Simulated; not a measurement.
# AgBMo in the AlB2 type: lattice stability ahead of a resistivity run

Question: is the lattice of AgBMo in the AlB2 type stable, and if so, what are its coupling constant and resistivity?

Calculated with an electronic-structure code; DFT LDA, scalar-relativistic, plane waves, PAW; PAW set soft_1.

The structure was built from a prototype and need not be the compound's stable phase.

**1. The structure**

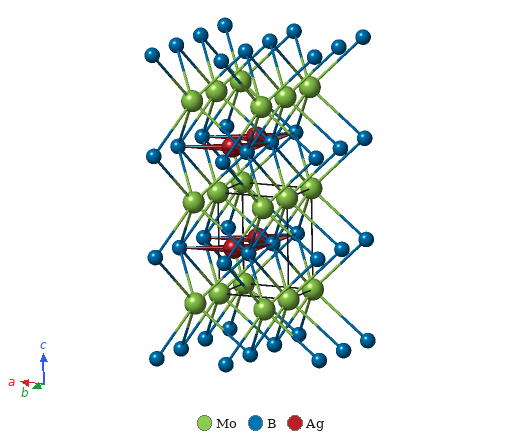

The starting structure, seen from a free direction (molybdenum green, boron blue, silver red). 1×2×2 cells are drawn. Some periodic images of atoms are drawn too.

**2. Relaxation**

The structure is brought to rest under this functional.

The input, input.yaml:

```yaml
crystal:
  lattice:
    - [3.52215, 0.0, 0.0]
    - [-1.76108, 3.05027, 0.0]
    - [0.0, 0.0, 3.69826]
  atoms:
    - { symbol: Mo, position: [0.0, 0.0, 0.0] }
    - { symbol: B, position: [0.33333333, 0.66666667, 0.5] }
    - { symbol: Ag, position: [0.66666667, 0.33333333, 0.5] }
kpoints:
  mp_grid: { grid: [9, 9, 8] }
hamiltonian:
  xc: lda
  pseudopotentials: { kind: paw, paw: { folder: soft_1 }, xc_functional: pbe }
scf:
  occupations: { method: gaussian, width: 0.01 }
output:
  forces: true
  stress: true
  eigenvalues: true
relax:
  adjacent_minimum: "off"
  f_tol: 0.005
  max_steps: 80
  cell: { stress_tol: 0.05 }
```

Run with:

```console
$ dft run input.yaml --threads 4 --pin off --max-ram 12288MiB --backend cpu --events-out ev --progress --plain --runs-dir out
```

Numbers of over 12 decimals in the logs are rounded to 6 here.

What it wrote:

```text
Engine: dft, x86_64-unknown-linux-gnu
Pseudopotentials: kind: paw
Pseudopotential: Mo, paw, valence charge 14, recommended cutoff 420 eV (normal), soft_1/Mo.paw
Pseudopotential: B, paw, valence charge 3, recommended cutoff 420 eV (normal), soft_1/B.paw
Pseudopotential: Ag, paw, valence charge 19, recommended cutoff 420 eV (normal), soft_1/Ag.paw
Functional definition: SPW92
  exchange = slater_x
  correlation = pw_c
Crystal: 3 atoms, lattice volume = 39.732 Å³
Basis set: ecut = 420 eV, 775 PW (Γ)
Bands: 22, of which v1, the nominal top of the filled ones, is band 18 counted from 1 (17 counted from 0)
Symmetry: 12 space group operations
Space group: P-6m2 (ITA 187), of the structure as read, at distance tolerance 3.4e-5 Å
k-points: 60 of 648 (time reversal used)
Non-local potential: Mo, projectors of the file, l = 0: 3, l = 1: 2, l = 2: 2, l = 3: 1
Non-local potential: B, projectors of the file, l = 0: 2, l = 1: 2, l = 2: 1
Non-local potential: Ag, projectors of the file, l = 0: 3, l = 1: 2, l = 2: 2, l = 3: 1
PAW form: soft (Blöchl's): semilocal exchange-correlation on the pseudo side does not see the compensation charge
PAW frozen core: Mo, regenerated for the run's functional, and the local potential with it (the file was generated under x = pbe(κ = 0.804, μ = 0.219515), c = pbe(β = 0.066725))
PAW frozen core: B, regenerated for the run's functional, and the local potential with it (the file was generated under x = pbe(κ = 0.804, μ = 0.219515), c = pbe(β = 0.066725))
PAW frozen core: Ag, regenerated for the run's functional, and the local potential with it (the file was generated under x = pbe(κ = 0.804, μ = 0.219515), c = pbe(β = 0.066725))
PAW one-centre angular grid: Mo, 590 points (default); XC on 64 Gauss nodes
PAW one-centre angular grid: B, 110 points (default); XC on 64 Gauss nodes
PAW one-centre angular grid: Ag, 590 points (default); XC on 64 Gauss nodes
Initial density: superposition of atomic densities (chi_scale 0.1, normalization cell, long waves kept (reshape's long-wave potential 0.00 eV rms))
Initial wavefunctions: pseudopotential atomic-orbital guess
Functional: x = slater, c = lda
SCF iter   1: F=—  HF=-12451.854383 eV  |F-HF|=—  |Δ(HF+E_count)|=         —  Δρ=1.60e-1  dr2=1.62e1  ethr=3.10e-3  ⟨swp⟩=4.8  Hψ=5017  notcnv=0
preconditioner: auto → Resta (q_TF=auto, 2.684 Å⁻¹)  ε∞=13.1  [insulator: Δε(μ)=0.099 eV  Ē_g=7.583 eV  σ=0.010 eV  W_gap=0.83  n_scr=20 (ndim 8)  ℏωp=26.3 eV  f_vac=0.000  D(μ)=1.31/eV (n_scr^D=8)  ε∞_Penn≈13.1]
SCF iter   2: F=—  HF=-12448.907892 eV  |F-HF|=—  |Δ(HF+E_count)|=    2.95e0  Δρ=7.55e-2  dr2=4.01e0  ethr=3.10e-3  ⟨swp⟩=2.2  Hψ=2949  notcnv=0  defer=2
SCF iter   3: F=—  HF=-12448.061643 eV  |F-HF|=—  |Δ(HF+E_count)|=   8.46e-1  Δρ=1.15e-2  dr2=4.30e-2  ethr=3.10e-3  ⟨swp⟩=2.2  Hψ=2216  notcnv=0
SCF iter   4: F=—  HF=-12448.055287 eV  |F-HF|=—  |Δ(HF+E_count)|=   6.36e-3  Δρ=4.22e-3  dr2=3.41e-3  ethr=1.19e-4  ⟨swp⟩=2.6  Hψ=2496  notcnv=0
SCF iter   5: F=—  HF=-12448.055159 eV  |F-HF|=—  |Δ(HF+E_count)|=   1.28e-4  Δρ=8.79e-4  dr2=4.50e-4  ethr=9.46e-6  ⟨swp⟩=2.0  Hψ=2340  notcnv=0
SCF iter   6: F=—  HF=-12448.055088 eV  |F-HF|=—  |Δ(HF+E_count)|=   7.04e-5  Δρ=2.23e-4  dr2=2.13e-5  ethr=1.25e-6  ⟨swp⟩=2.2  Hψ=1840  notcnv=0
SCF iter   7: F=—  HF=-12448.055083 eV  |F-HF|=—  |Δ(HF+E_count)|=   5.09e-6  Δρ=3.88e-5  dr2=7.11e-7  ethr=5.91e-8  ⟨swp⟩=2.6  Hψ=2126  notcnv=0
SCF iter   8: F=-12448.055083 eV  HF=-12448.055083 eV  |F-HF|=3.22e-8  |Δ(HF+E_count)|=   9.29e-8  Δρ=8.19e-6  dr2=4.25e-8  ethr=2.78e-10  ⟨swp⟩=4.0  Hψ=4343  notcnv=0
SCF 1 converged in 8 iterations: F = -12448.055083 eV  dr2 = 4.25e-8
  greatest PAW one-centre occupation: 1.002 electrons in one spin orbital (limit 2), on the Ag atom at site 2 (counted from 0), in its partial waves of l = 0
relax step   1: F+E_penalty+E_count = -12448.05508324 eV  Δ(F+E_penalty+E_count) = +0.000e0 eV  max|allowed force component| = 1.912e-16 eV/Å  Δτ_max = 0.0000 Å  P = -4.623 GPa  Ω = 39.732 Å³  (8 SCF iters, dr2 threshold 1.00e-7 eV, accepted)
Crystal: 3 atoms, lattice volume = 38.201 Å³
Basis set: ecut = 420 eV, 761 PW (Γ)
Initial density: handed on by an earlier stage of this run
Initial wavefunctions: those handed on with the density
iter 1 solved again at ethr=4.04e-5 eV; its pass at ethr=3.10e-3 eV (dr2=1.45e-2 eV) is discarded
SCF iter   1: F=—  HF=-12448.233280 eV  |F-HF|=—  |Δ(HF+E_count)|=         —  Δρ=5.65e-3  dr2=1.43e-2  ethr=4.04e-5  ⟨swp⟩=1.8  Hψ=6949  notcnv=0
preconditioner: auto → none  [insulator: Δε(μ)=0.061 eV  Ē_g=7.394 eV  σ=0.010 eV  W_gap=0.83  n_scr=8 (ndim 8)  ℏωp=26.9 eV  f_vac=0.000  D(μ)=0.65/eV (n_scr^D=0)  ε∞_Penn≈14.2]
SCF iter   2: F=—  HF=-12448.230080 eV  |F-HF|=—  |Δ(HF+E_count)|=   3.20e-3  Δρ=2.40e-3  dr2=1.74e-3  ethr=3.97e-5  ⟨swp⟩=2.0  Hψ=2130  notcnv=0
SCF iter   3: F=—  HF=-12448.229784 eV  |F-HF|=—  |Δ(HF+E_count)|=   2.96e-4  Δρ=6.19e-4  dr2=9.06e-5  ethr=4.83e-6  ⟨swp⟩=2.5  Hψ=2029  notcnv=0
SCF iter   4: F=—  HF=-12448.229774 eV  |F-HF|=—  |Δ(HF+E_count)|=   9.77e-6  Δρ=1.37e-4  dr2=3.63e-6  ethr=2.52e-7  ⟨swp⟩=2.0  Hψ=1842  notcnv=0
iter 5 did not close the SCF: its close was put off for the readings that it lacked (scf_convergence_deferred on its scf_iter line)
SCF iter   5: F=-12448.229774 eV  HF=-12448.229774 eV  |F-HF|=1.78e-8  |Δ(HF+E_count)|=   1.63e-7  Δρ=1.94e-5  dr2=5.96e-8  ethr=1.01e-8  ⟨swp⟩=2.7  Hψ=2337  notcnv=0
SCF iter   6: F=-12448.229774 eV  HF=-12448.229774 eV  |F-HF|=8.13e-10  |Δ(HF+E_count)|=  5.62e-10  Δρ=4.76e-6  dr2=3.54e-9  ethr=1.66e-10  ⟨swp⟩=2.0  Hψ=4545  notcnv=0
the search or the solves at the SCF's close seem to have found levels that the self-consistency loop had missed (the run counts 1). By its estimate they hold under 1e-12 electrons; where the run keeps them, the occupations were computed again with them
SCF 2 converged in 6 iterations: F = -12448.229774 eV  dr2 = 3.54e-9
  greatest PAW one-centre occupation: 1.001 electrons in one spin orbital (limit 2), on the Ag atom at site 2 (counted from 0), in its partial waves of l = 0
relax step   2: F+E_penalty+E_count = -12448.22977409 eV  Δ(F+E_penalty+E_count) = -1.747e-1 eV  max|allowed force component| = 1.110e-16 eV/Å  Δτ_max = 0.0000 Å  P = +2.333 GPa  Ω = 38.201 Å³  energy of the carried Pulay correction = +6.450e-4 eV  (6 SCF iters, dr2 threshold 3.00e-7 eV, accepted)
Crystal: 3 atoms, lattice volume = 38.740 Å³
Basis set: ecut = 420 eV, 767 PW (Γ)
iter 1 solved again at ethr=2.43e-4 eV; its pass at ethr=3.10e-3 eV (dr2=8.74e-2 eV) is discarded
[...]
SCF iter   5: F=—  HF=-12448.361074 eV  |F-HF|=—  |Δ(HF+E_count)|=   1.75e-6  Δρ=5.36e-5  dr2=3.29e-7  ethr=4.51e-8  ⟨swp⟩=2.3  Hψ=2090  notcnv=0
SCF iter   6: F=-12448.361074 eV  HF=-12448.361074 eV  |F-HF|=1.25e-9  |Δ(HF+E_count)|=   1.16e-7  Δρ=6.42e-6  dr2=5.18e-9  ethr=8.33e-10  ⟨swp⟩=4.0  Hψ=4155  notcnv=0
SCF 3 converged in 6 iterations: F = -12448.361074 eV  dr2 = 5.18e-9
relax step   3: F+E_penalty+E_count = -12448.36107423 eV  Δ(F+E_penalty+E_count) = -1.313e-1 eV  max|allowed force component| = 1.581e-16 eV/Å  Δτ_max = 0.0000 Å  P = -3.340 GPa  Ω = 38.740 Å³  energy of the carried Pulay correction = +2.226e-4 eV  (6 SCF iters, dr2 threshold 3.00e-7 eV, accepted)
[...]
relax step   4: F+E_penalty+E_count = -12448.38292578 eV  Δ(F+E_penalty+E_count) = -2.185e-2 eV  max|allowed force component| = 1.511e-16 eV/Å  Δτ_max = 0.0000 Å  P = +2.209 GPa  Ω = 37.619 Å³  energy of the carried Pulay correction = +6.887e-4 eV  (6 SCF iters, dr2 threshold 3.00e-7 eV, accepted)
[...]
relax step   5: F+E_penalty+E_count = -12448.38637751 eV  Δ(F+E_penalty+E_count) = -3.452e-3 eV  max|allowed force component| = 2.405e-16 eV/Å  Δτ_max = 0.0000 Å  P = -0.134 GPa  Ω = 38.018 Å³  energy of the carried Pulay correction = +5.029e-4 eV  (6 SCF iters, dr2 threshold 3.00e-7 eV, accepted)
[...]
relax step   6: F+E_penalty+E_count = -12448.38641969 eV  Δ(F+E_penalty+E_count) = -4.218e-5 eV  max|allowed force component| = 1.604e-16 eV/Å  Δτ_max = 0.0000 Å  P = -0.012 GPa  Ω = 38.004 Å³  energy of the carried Pulay correction = +5.125e-4 eV  (6 SCF iters, dr2 threshold 1.03e-7 eV, accepted)
[...]
relax step   7: F+E_penalty+E_count = -12448.38727435 eV  Δ(F+E_penalty+E_count) = -8.547e-4 eV  max|allowed force component| = 1.850e-16 eV/Å  Δτ_max = 0.0000 Å  P = +0.018 GPa  Ω = 38.004 Å³  stress off target by 5.10e-2 GPa  SCF on the basis re-selected at this cell (its energy is not comparable with the rows above)  (6 SCF iters)
[...]
relax step   8: F+E_penalty+E_count = -12448.38727896 eV  Δ(F+E_penalty+E_count) = -4.616e-6 eV  max|allowed force component| = 1.049e-16 eV/Å  Δτ_max = 0.0000 Å  P = +0.001 GPa  Ω = 38.004 Å³  energy of the carried Pulay correction = -1.878e-6 eV  (6 SCF iters, dr2 threshold 6.50e-9 eV, accepted)
iter 1 solved again at ethr=2.55e-8 eV; its pass at ethr=3.10e-3 eV (dr2=9.17e-6 eV) is discarded
SCF iter   1: F=—  HF=-12448.387285 eV  |F-HF|=—  |Δ(HF+E_count)|=         —  Δρ=1.11e-6  dr2=9.14e-11  ethr=2.55e-8  ⟨swp⟩=3.0  Hψ=8949  notcnv=0
eigensolver tolerance schedule: the retry pair's looser diagonalisation over-reported the residual by 100252.07 of it (diagonalisation noise at 4.66 of the residual, at the tolerance the schedule requests for it); recorded, not acted on — ethr = c·dr2/N_el stays at c = 1.0e-1
preconditioner: auto → none  [insulator: Δε(μ)=0.015 eV  Ē_g=7.293 eV  σ=0.010 eV  W_gap=0.60  n_scr=8 (ndim 8)  ℏωp=26.9 eV  f_vac=0.000  D(μ)=2.39/eV (n_scr^D=20)  ε∞_Penn≈14.6]
SCF iter   2: F=—  HF=-12448.387281 eV  |F-HF|=—  |Δ(HF+E_count)|=   3.93e-6  Δρ=6.30e-7  dr2=5.16e-11  ethr=1.00e-12  ⟨swp⟩=3.0  Hψ=3031  notcnv=0
iter 3 did not close the SCF: its close was put off for the readings that it lacked (scf_convergence_deferred on its scf_iter line)
SCF iter   3: F=-12448.387281 eV  HF=-12448.387281 eV  |F-HF|=1.09e-11  |Δ(HF+E_count)|=  1.46e-11  Δρ=3.73e-7  dr2=9.69e-12  ethr=1.00e-12  ⟨swp⟩=1.0  Hψ=1320  notcnv=0
iter 4 did not close the SCF: its close was put off for the readings that it lacked (scf_convergence_deferred on its scf_iter line)
SCF iter   4: F=-12448.387281 eV  HF=-12448.387281 eV  |F-HF|=0.00e0  |Δ(HF+E_count)|=  1.46e-11  Δρ=5.39e-8  dr2=6.70e-13  ethr=1.00e-12  ⟨swp⟩=1.0  Hψ=1320  notcnv=0
iter 5 did not close the SCF: its close was put off for the readings that it lacked (scf_convergence_deferred on its scf_iter line)
SCF iter   5: F=-12448.387281 eV  HF=-12448.387281 eV  |F-HF|=0.00e0  |Δ(HF+E_count)|=  3.64e-12  Δρ=2.55e-8  dr2=2.05e-13  ethr=1.00e-12  ⟨swp⟩=1.0  Hψ=1320  notcnv=0
iter 6 did not close the SCF: its close was put off for the readings that it lacked (scf_convergence_deferred on its scf_iter line)
SCF iter   6: F=-12448.387281 eV  HF=-12448.387281 eV  |F-HF|=1.82e-12  |Δ(HF+E_count)|=  5.46e-12  Δρ=1.04e-8  dr2=3.25e-14  ethr=1.00e-12  ⟨swp⟩=1.0  Hψ=1320  notcnv=0
SCF iter   7: F=-12448.387281 eV  HF=-12448.387281 eV  |F-HF|=3.64e-12  |Δ(HF+E_count)|=  1.82e-12  Δρ=3.39e-9  dr2=3.24e-15  ethr=1.00e-12  ⟨swp⟩=2.0  Hψ=3522  notcnv=0
SCF 9 converged in 7 iterations: F = -12448.387281 eV  dr2 = 3.24e-15
relax step   9: F+E_penalty+E_count = -12448.38728096 eV  Δ(F+E_penalty+E_count) = -2.003e-6 eV  max|allowed force component| = 4.048e-17 eV/Å  Δτ_max = 0.0000 Å  P = +0.001 GPa  Ω = 38.004 Å³  stress off target by 1.92e-3 GPa  SCF on the basis re-selected at this cell (its energy is not comparable with the rows above)  (7 SCF iters)
basis re-selected at this cell: Δ(F+E_penalty+E_count) = -2.003e-6 eV, ΔP = +0.000 GPa vs the last step (what re-selecting the basis moved, of the pressure what is left beyond the Pulay correction that the steps carried, after the strain that the cell walked since its last selection, with what the two solves' SCF thresholds leave and, on support functions, any second-order correction that the steps lacked; it is no m [...]
SCF converged after 7 iterations
Free energy (F): -12448.387281 eV
Harris-Foulkes:  -12448.387281 eV  (|F-HF|=3.64e-12)
Internal energy: -12448.387162 eV  (E = F + TS)
E sigma→0 (E₀):  -12448.387221 eV
Entropy (-TS):   -0.000119 eV (-0.040 meV/atom)
Fermi energy:    18.734854 eV
--- Per-component energies (eV) ---
  E_band       = -295.292264
  E_kinetic    = 934.369366
  E_local      = -3173.514717  (includes V_loc(G=0)·N_el)
  E_nonlocal   = 200.132205
  E_hartree    = 1432.749921
  E_xc         = -366.503074
  E_vxc        = -459.762026  (∫ρ·V_xc dr)
  E_paw        = -6991.976917  (= ΣΔE_a)
  E_vpaw       = -662.017364  (= ΣTr[D̂ρ^β])
  E_aug_tail   = 0.000433  (compensation charges beyond the density's cutoff)
  E_ewald      = -4484.887837
  E_core_change = 1.243458  (= ΣΔE_core)
  E_smearing   = -0.000119  (= −TS)
  E_closure    = 0.000000  (closes the sum)
  Σ components = -12448.387281   (vs F -12448.387281, Δ=0.00e0)
--- Forces (eV/Å), atoms counted from 1 ---
  atom   1  Mo    -0.00000000    -0.00000000     0.00000000
  atom   2  B      0.00000000     0.00000000     0.00000000
  atom   3  Ag    -0.00000000     0.00000000    -0.00000000
  max |Σ_I F_I| component: 5.55e-17 eV/Å
--- Stress (GPa, compression-positive) ---
        0.001923       0.000000      -0.000000
        0.000000       0.001923       0.000000
       -0.000000       0.000000       0.000255
  P = ⅓ Tr σ = 0.0014 GPa (0.014 kbar)
--- Band table (eV; the first three rows and the last of 60) ---
  k-point 0: bands = [... 14 lower, 16.4396, 16.4396, 16.9005, 19.2011, 19.2011, 19.8112, 23.3393, 23.6822]
  k-point 1: bands = [... 14 lower, 16.6339, 16.6339, 16.9875, 19.1402, 19.1402, 19.3029, 23.3713, 23.5759]
  k-point 2: bands = [... 14 lower, 16.5247, 17.1988, 17.1988, 19.0264, 19.0264, 19.1030, 23.0259, 23.0259]
  k-point 59: bands = [... 14 lower, 14.5432, 15.8235, 16.2884, 16.6692, 19.8759, 21.6695, 21.9590, 22.1364]
--- Relaxed structure (7 steps of the walk, 7 accepted, 2 SCFs on fresh bases) ---
  F+E_penalty+E_count = -12448.38728096 eV   max|allowed force component| = 4.048e-17 eV/Å   (the final SCF, on the basis selected at the relaxed cell)
  cell:  # Å, volume = 38.0041 Å³
    - [3.694465, 3.0279808959695684e-6, -5.325682975190605e-18]
    - [-1.847235, 3.199499, 2.6628452677325598e-18]
    - [-5.5919721653189566e-18, 0, 3.215121]
  atoms:
    - { symbol: Mo, position: [0, 0, 0] }
    - { symbol: B, position: [0.333333, 0.666667, 0.5] }
    - { symbol: Ag, position: [0.666667, 0.333333, 0.5] }
```

It took 15 s on 4 threads of Intel Xeon Platinum 8488C (Sapphire Rapids), shared host; peak memory 0.49 GiB; 55 s of CPU time.

Step by step:

| step | energy less that of the first step (eV) | largest force component (eV/Å) | pressure (GPa) | volume (Å³) |
| --- | --- | --- | --- | --- |
| 1 | 0.0000 | 0.0000 | -4.62 | 39.73 |
| 2 | -0.1747 | 0.0000 | 2.33 | 38.20 |
| 3 | -0.3060 | 0.0000 | -3.34 | 38.74 |
| 4 | -0.3278 | 0.0000 | 2.21 | 37.62 |
| 5 | -0.3313 | 0.0000 | -0.13 | 38.02 |
| 6 | -0.3313 | 0.0000 | -0.01 | 38.00 |
| 7* | -0.3322 | 0.0000 | 0.02 | 38.00 |
| 8 | -0.3322 | 0.0000 | 0.00 | 38.00 |
| 9* | -0.3322 | 0.0000 | 0.00 | 38.00 |

Relaxation steps marked * repeat the geometry before them on a plane-wave basis chosen anew for their cell, so energy and pressure can jump there.

Forces are held to the 12 operations that the run works with; a distortion that breaks them can't arise in this run.

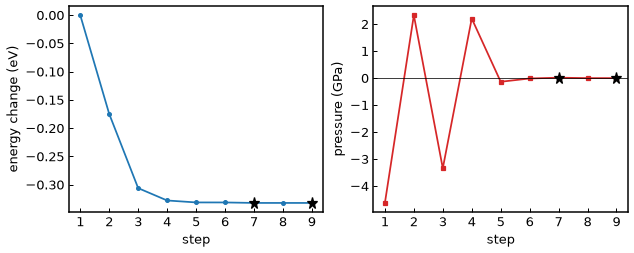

Energy and pressure along the relaxation. Stars mark steps on a basis chosen anew.

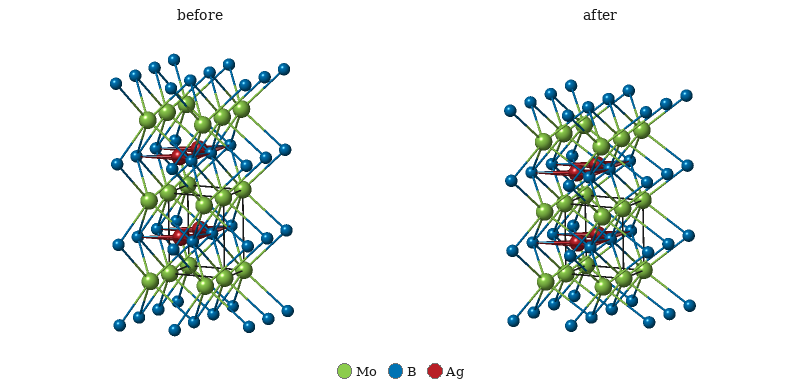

Before and after, at one scale.

```
     cell as run  before  after   change
           a (Å)   3.522  3.694   +4.9 %
           b (Å)   3.522  3.694   +4.9 %
           c (Å)   3.698  3.215  -13.1 %
volume (Å³/atom)   13.24  12.67   -4.3 %
```

Final coordinates:

```
Mo B Ag
1.0
     3.69446    0.00000    0.00000
    -1.84723    3.19950    0.00000
     0.00000    0.00000    3.21512
Mo B Ag
1 1 1
Direct
  0.00000 0.00000 0.00000
  0.33333 0.66667 0.50000
  0.66667 0.33333 0.50000
```

Numbers from this step:

```
pressure          : 0.001367 GPa
volume per atom   : 12.67 Å³/atom
metallic on mesh  : yes
gap on the k-mesh : 0 eV
```

The largest force is now zero by symmetry and the largest stress component 0.0019 GPa.

**3. Relaxing cell and atoms**

The cell moved far, so the relaxation is started again from the new cell to confirm it.

input.yaml, the sections that differ from step 2:

```yaml
crystal:
  lattice:
    - [3.6944645482, 3.028e-06, 0.0]
    - [-1.8472348964, 3.1994986381, 0.0]
    - [0.0, 0.0, 3.2151206821]
  atoms:
    - { symbol: Mo, position: [0.0, 0.0, 0.0] }
    - { symbol: B, position: [0.3333333333, 0.6666666667, 0.5] }
    - { symbol: Ag, position: [0.6666666667, 0.3333333333, 0.5] }
kpoints:
  mp_grid: { grid: [9, 9, 10] }
scf:
  occupations: { method: gaussian, width: 0.1 }
# hamiltonian, output, relax: as in step 2
```

What it wrote:

```text
[the first part of the log is left out]
  E_paw        = -6991.984062  (= ΣΔE_a)
  E_vpaw       = -662.029527  (= ΣTr[D̂ρ^β])
  E_aug_tail   = 0.000432  (compensation charges beyond the density's cutoff)
  E_ewald      = -4485.425255
  E_core_change = 1.243458  (= ΣΔE_core)
  E_smearing   = -0.005476  (= −TS)
  E_closure    = 0.000000  (closes the sum)
  Σ components = -12448.390777   (vs F -12448.390777, Δ=0.00e0)
[...]
--- Stress (GPa, compression-positive) ---
        0.000464       0.000000      -0.000000
        0.000000       0.000464       0.000000
       -0.000000       0.000000      -0.002804
  P = ⅓ Tr σ = -0.0006 GPa (-0.006 kbar)
--- Band table (eV; the first three rows and the last of 72) ---
[...]
--- Relaxed structure (4 steps of the walk, 4 accepted, 1 SCFs on fresh bases) ---
[...]
cell:  # Å, volume = 37.9845 Å³
    - [3.700603, 3.0330164830900406e-6, 2.6178411550698776e-19]
    - [-1.850304, 3.204814, -1.3089224356654982e-19]
    - [2.2781854123482246e-19, 0, 3.202809]
  atoms:
    - { symbol: Mo, position: [0, 0, 0] }
    - { symbol: B, position: [0.333333, 0.666667, 0.5] }
    - { symbol: Ag, position: [0.666667, 0.333333, 0.5] }
```

The job ended after 9.6 s (4 threads; peak memory 0.48 GiB; 36 s of CPU time).

Relaxation path:

```csv
step,energy less that of the first step (eV),largest force component (eV/Å),pressure (GPa),volume (Å³)
1,0.0000,0.0000,0.01,38.00
2,-0.0002,0.0000,0.27,37.95
3,-0.0002,0.0000,-0.21,38.01
4,-0.0002,0.0000,0.00,37.98
5,-0.0002,0.0000,0.00,37.98
```

The log counts 1 steps on a newly chosen plane-wave basis, not all of them marked here; energy and pressure can jump at such steps.

| conventional cell, symmetrised | before | after | change |
| --- | --- | --- | --- |
| a (Å) | 3.694 | 3.701 | +0.2 % |
| b (Å) | 3.694 | 3.701 | +0.2 % |
| c (Å) | 3.215 | 3.203 | -0.4 % |
| volume (Å³/atom) | 12.67 | 12.66 | -0.1 % |

The relaxed structure:

```cif
data_structure
_symmetry_space_group_name_H-M 'P 1'
_symmetry_Int_Tables_number 1
_cell_length_a 3.7006
_cell_length_b 3.7006
_cell_length_c 3.2028
_cell_angle_alpha 90.000
_cell_angle_beta 90.000
_cell_angle_gamma 120.000
_cell_volume 37.98
loop_
_atom_site_label
_atom_site_type_symbol
_atom_site_fract_x
_atom_site_fract_y
_atom_site_fract_z
_atom_site_occupancy
Mo1 Mo 0.00000 0.00000 0.00000 1
B2 B 0.33333 0.66667 0.50000 1
Ag3 Ag 0.66667 0.33333 0.50000 1
```

This step gave:

* pressure: -6.25e-4 GPa
* volume per atom: 12.66 Å³/atom

The largest force is now zero by symmetry and the largest stress component 0.0028 GPa.

(Continued in part 2 of 3.)

[Logs are printed without paths, hosts, clocks, repeated set-up lines and the standing remarks that a program may print on its own settings, such as how far it seeks lower states.]

[Hosts, paths, dates, database ids (printed as entryN), source tags and the programs' standing remarks are cut or masked in the printed files.]
